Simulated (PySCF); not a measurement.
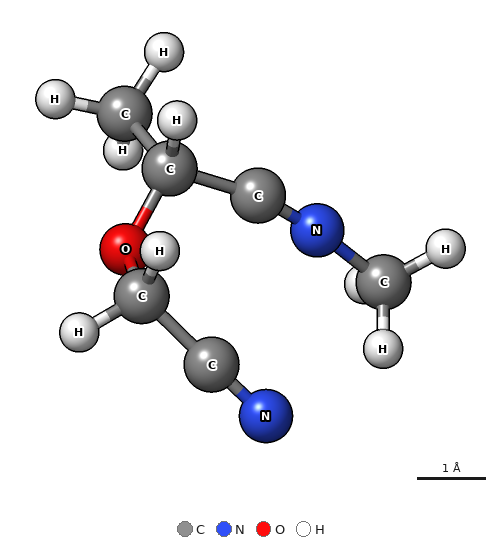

Fig. 1: The structure as given in the input (ball-and-stick view, seen at a tilt).

**Run report: C$_{6}$H$_{9}$N$_{2}$O (charge +1), NMR shielding calculation**

The run: NMR shielding calculation of C$_{6}$H$_{9}$N$_{2}$O, charge +1. Method and program: GIAO PBE0/pcSseg-1 NMR shielding, non-relativistic, gas phase (PySCF 2.14.0).

The geometry comes from this level: GFN2-xTB, MD frame at 250 fs, 200 K. It belongs to a series of runs on one base structure; here: MD frame at 250 fs, 200 K. Figures and captions count atoms from 1; the log counts them from 0 in places.

Log:
```
coarse grid: 15312 points
cycle   1  E = -417.7173365214  dE =  1.598e+00  |g| = 7.280e-01  |ddm| = 3.758e+00
cycle   2  E = -417.4646540472  dE =  2.527e-01  |g| = 1.325e+00  |ddm| = 1.557e+00
cycle   3  E = -417.8257245963  dE = -3.611e-01  |g| = 2.039e-01  |ddm| = 9.901e-01
cycle   4  E = -417.8326172062  dE = -6.893e-03  |g| = 9.619e-02  |ddm| = 1.649e-01
cycle   5  E = -417.8343036426  dE = -1.686e-03  |g| = 3.059e-02  |ddm| = 7.495e-02
cycle   6  E = -417.8344920263  dE = -1.884e-04  |g| = 7.576e-03  |ddm| = 2.637e-02
cycle   7  E = -417.8345000678  dE = -8.041e-06  |g| = 4.686e-03  |ddm| = 6.281e-03
cycle   8  E = -417.8345044621  dE = -4.394e-06  |g| = 5.391e-04  |ddm| = 2.811e-03
final grid: 148792 points
cycle   9  E = -417.8976352348  dE = -3.603e-05  |g| = 1.166e-02  |ddm| = 3.255e-02
cycle  10  E = -417.8976097937  dE =  2.544e-05  |g| = 1.689e-02  |ddm| = 1.788e-02
cycle  11  E = -417.8976609456  dE = -5.115e-05  |g| = 2.190e-03  |ddm| = 1.155e-02
cycle  12  E = -417.8976619318  dE = -9.861e-07  |g| = 5.782e-04  |ddm| = 1.826e-03
cycle  13  E = -417.8976619931  dE = -6.138e-08  |g| = 2.148e-04  |ddm| = 4.479e-04
cycle  14  E = -417.8976620022  dE = -9.061e-09  |g| = 5.375e-05  |ddm| = 1.488e-04
cycle  15  E = -417.8976620028  dE = -6.149e-10  |g| = 2.137e-05  |ddm| = 4.937e-05
```

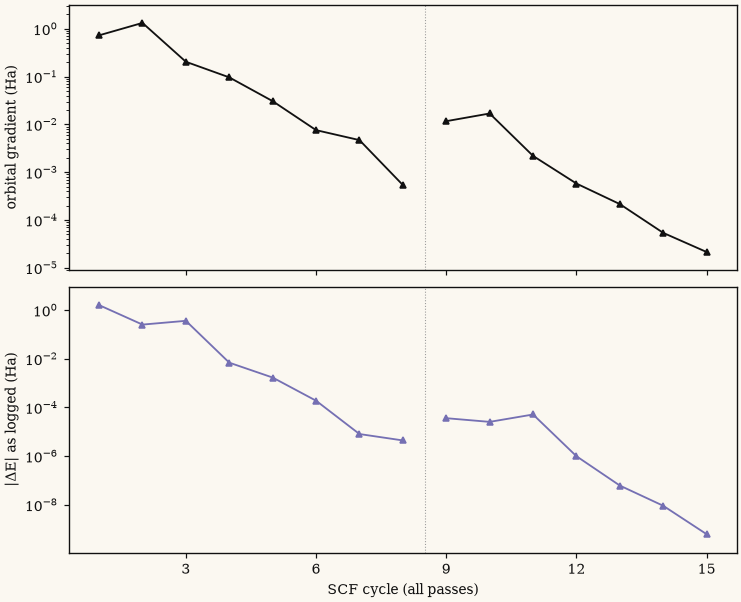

Fig. 2: Convergence of the self-consistent field: orbital gradient and size of the energy change against the SCF cycle. The dotted line marks the change from a coarse to the final integration grid. The first 8 cycles use a coarse grid, the final grid takes over at cycle 9, and the field converges after 15 cycles in all.

```
converged SCF energy = -417.8976620028

GIAO shielding tensors (ppm)
atom      isotropic    diamagn.    paramagn.     s11        s22        s33       span
  0 C      159.104     253.580     -94.476    135.727    142.255    199.329     63.602
  1 N       74.813     342.034    -267.221    -24.580    -21.818    270.835    295.415
  2 C       65.263     275.043    -209.780    -45.803    -30.147    271.738    317.541
  3 C      111.560     246.569    -135.009     85.106    101.371    148.203     63.098
  4 C      157.710     246.673     -88.963    134.589    151.381    187.161     52.573
  5 O      266.295     399.477    -133.182    256.321    266.096    276.468     20.146
  6 C      125.846     245.470    -119.624     97.516    103.850    176.172     78.657
  7 C       68.123     267.534    -199.412    -48.438    -40.333    293.140    341.578
  8 N      -47.842     339.156    -386.998   -215.364   -203.821    275.658    491.022
  9 H       27.428      31.140      -3.713     22.442     27.179     32.661     10.219
 10 H       27.905      28.134      -0.229     22.983     25.928     34.804     11.821
 11 H       28.382      29.706      -1.323     23.459     26.790     34.898     11.439
 12 H       25.485      28.991      -3.506     22.347     24.419     29.688      7.342
 13 H       29.162      27.620       1.542     24.954     26.398     36.134     11.180
 14 H       29.421      27.827       1.594     25.552     26.740     35.972     10.420
 15 H       28.372      28.969      -0.597     24.796     26.968     33.352      8.557
 16 H       27.867      28.626      -0.759     23.796     27.128     32.677      8.880
 17 H       26.431      24.879       1.552     21.376     25.538     32.379     11.003
```

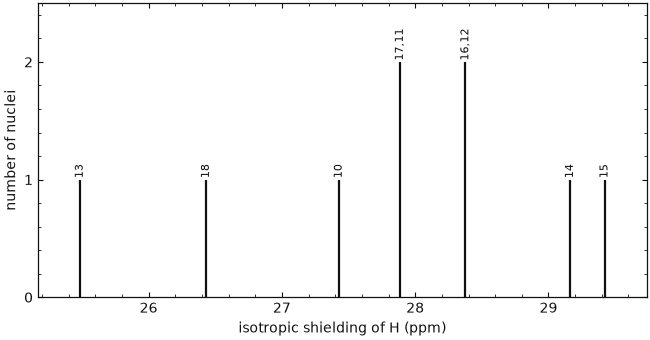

Fig. 3: Isotropic shieldings of the hydrogen nuclei in this fixed geometry, labelled by atom number; shielding grows to the right, so chemical shift grows to the left. The least shielded is H13 (25.5 ppm), the most shielded H15 (29.4 ppm).

This output came from the following input.

Input:
```
{"job": {"kind": "nmr", "xc": "PBE0", "basis": "pcSseg-1", "pop": false}, "charge": 1, "multiplicity": 1}
C      2.277200    -0.068600     2.020700
N      1.417900     0.236800     0.951300
C      0.642800     0.371200     0.101800
C     -0.348100     0.192200    -0.980900
C      0.532200    -0.063300    -2.253900
O     -1.112100    -0.910000    -0.595100
C     -2.203200    -0.776700     0.300400
C     -1.754000    -1.045700     1.668100
N     -1.324200    -1.271200     2.695400
H      1.714900    -0.611000     2.760400
H      2.549400     0.897000     2.410200
H      3.036700    -0.670100     1.607100
H     -0.972000     1.156800    -1.166600
H     -0.075100    -0.364000    -3.084500
H      1.120400     0.839400    -2.475700
H      1.287100    -0.886600    -2.129700
H     -2.671100     0.195100     0.232800
H     -2.911100    -1.569200     0.041300
```

The first line tells a small driver script what to run in PySCF; the rest is the geometry in Å.

Launched with:
```bash
OMP_NUM_THREADS=1 python <driver script> task.json out
```

Summary:

```tsv
quantity	value
outcome	converged
total energy	−417.897662 hartree
HOMO	−13.37 eV
LUMO	−6.27 eV
isotropic shielding, C	65.3 to 159.1 ppm
isotropic shielding, N	−47.8 to 74.8 ppm
isotropic shielding, O	266.3 ppm
isotropic shielding, H	25.5 to 29.4 ppm
hardware	1 CPU thread, shared host
wall time	81 s
peak memory	0.87 GiB
```

Hardware used: one thread of Intel Xeon at 2.5 GHz. The machine was shared with other jobs.
